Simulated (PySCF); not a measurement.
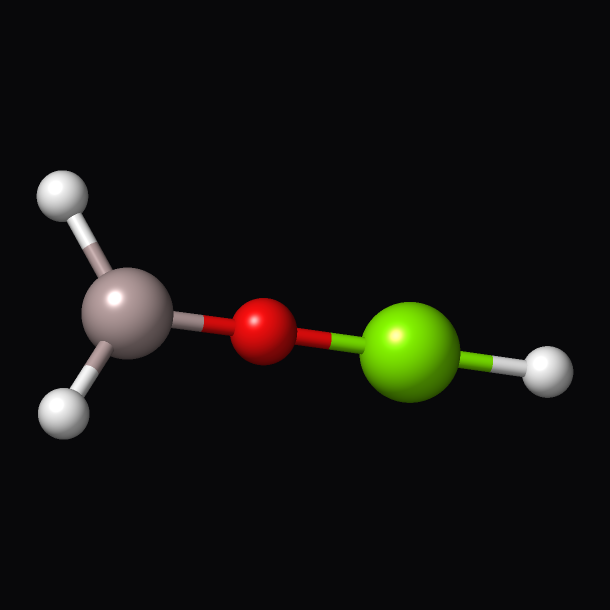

Figure made from data computed with PySCF.

Colours: oxygen red, aluminium light grey, magnesium green, hydrogen white.

Q: Give the formula.

A: AlH3MgO, 6 atoms: 1 aluminium, 3 hydrogen, 1 magnesium and 1 oxygen.

Q: How many bonds of each kind are drawn?

A: 2 Al–H, 1 Al–O, 1 Mg–O, 1 Mg–H. Sticks follow a distance rule.

The PBE0-D4/def2-TZVP run behind this (6 atoms in its input) needed 45 s on 2 threads of virtual AMD Turin. The host was shared with other jobs.
